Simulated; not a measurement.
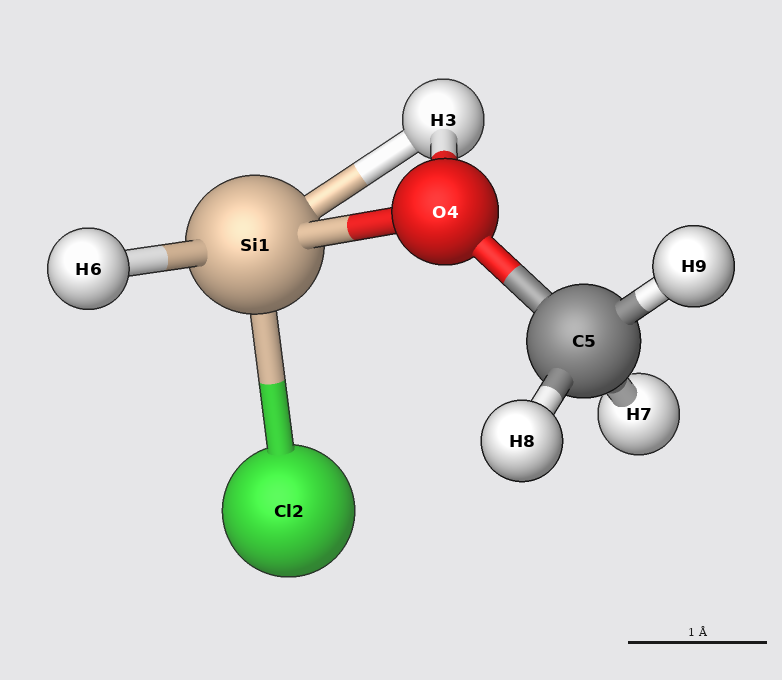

Orthographic view with a scale bar. Computed geometry: PBE0-D4/def2-TZVP saddle-point search.

Give an XYZ file in the frame of the picture: x to the right, y up, z towards the viewer, origin at the mean of the atomic positions.

```xyz
9
CH5ClOSi
Si  -1.34   0.50  -0.89
Cl  -1.10  -1.43  -1.63
H    0.03   1.40  -0.78
O    0.04   0.74   0.29
C    1.04  -0.20   0.67
H   -2.55   0.32  -0.01
H    1.44  -0.73  -0.19
H    0.60  -0.93   1.36
H    1.84   0.34   1.18
```

The calculation behind this (9 atoms in its input) needed 1.9 min of wall time on 4 threads (processor not recorded). The program was a development build.
